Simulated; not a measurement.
**C₆H₄Si: density, localisation and related maps**

```yaml
atoms:
  - { symbol: C, position_ang: [-1.9558, -0.0303, -2.9497] }
  - { symbol: C, position_ang: [-1.0745, 0.1347, -2.1281] }
  - { symbol: C, position_ang: [1.2463, 1.8452, -1.3314] }
  - { symbol: C, position_ang: [1.9120, 2.8205, -1.6220] }
  - { symbol: C, position_ang: [1.3091, -1.0991, -0.8081] }
  - { symbol: C, position_ang: [2.0168, -2.0864, -0.7499] }
  - { symbol: Si, position_ang: [0.2391, 0.3851, -0.8775] }
  - { symbol: H, position_ang: [-2.7335, -0.1767, -3.6787] }
  - { symbol: H, position_ang: [-0.3831, 0.6087, 0.4549] }
  - { symbol: H, position_ang: [2.5017, 3.6822, -1.8815] }
  - { symbol: H, position_ang: [2.6435, -2.9595, -0.7012] }
```

Geometry: PBE0-D4/def2-SVP.

Theory: isolated molecule in a Gaussian basis; Kohn-Sham density functional theory, functional PBE0.

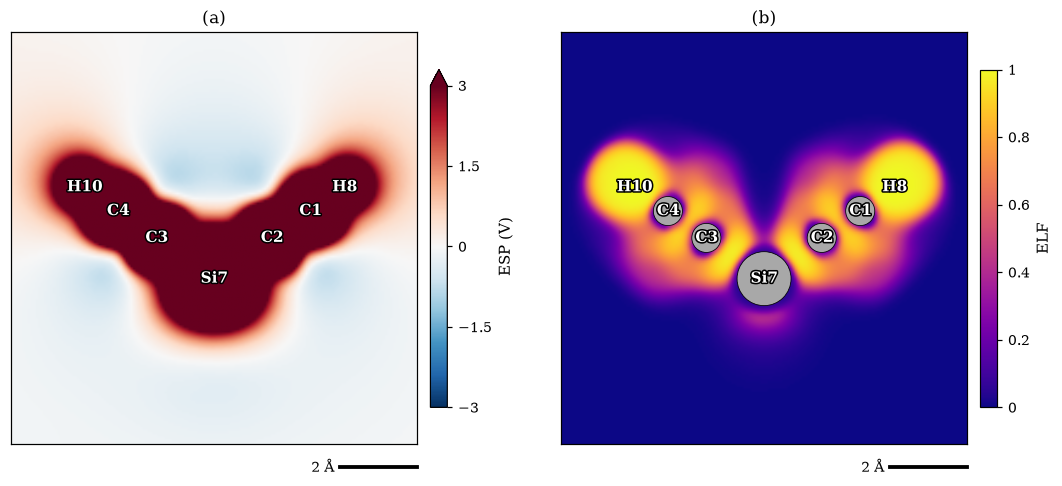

Figure 1. (a) molecular electrostatic potential; (b) electron localisation function on the plane of atoms C2, Si7 and C3. Grey discs cover the atomic cores in the ELF map.

**What does the map show?**

The section cuts through C, Si and H sites. C–C (1.22 Å): the ELF peaks at about 0.85 between the atoms: a short, multiple covalent bond. C–Si (1.83 Å): the ELF peaks at about 0.95 between the atoms (a covalent bond). C–H (1.08 Å): the ELF climbs to about 1 towards the hydrogen, as it does in any bond to H; an ordinary covalent bond to hydrogen. In this plane, outside the dense part of the molecule, the potential is most negative (−0.8 V) near C2 and C3.

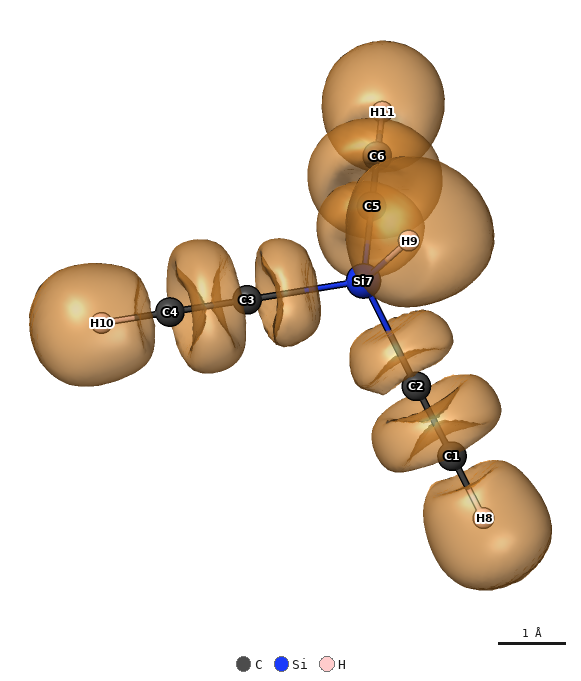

Figure 2. Isosurface of the electron localisation function at 0.75 (orange), seen at a tilt. Only the valence region is drawn (cores and ρ < 0.01 e/Å³ removed).

**Where are the electrons localised?**

At this value the surface marks out three regions between bonded C–C atoms (shared pairs), three regions between bonded C–Si atoms (shared pairs) and four regions around hydrogen nuclei.

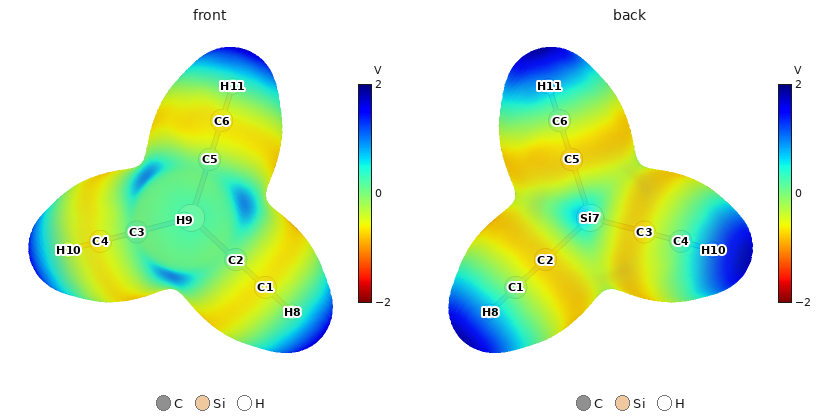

Figure 3. The electrostatic potential painted on the density surface at 0.002 e/bohr³, seen from the front and from behind; red is negative and blue positive.

**Which sites attract a positive test charge, and which a negative one?**

A positive charge is drawn to the negative regions and a negative charge to the positive ones. The most negative region (about −0.8 V) lies over the C atoms, the most positive (about +1.8 V) over H8, H10 and H11.

Time and hardware: the run behind this (11 atoms in its input) needed 4.8 s (wall time) on 2 threads of Arm Neoverse V2. The command was `dft run input.yaml --threads 2 --pin off --max-ram 5220MiB --events-out events.jsonl --progress --plain --runs-dir runs`. The host was shared, and the program was a development build.
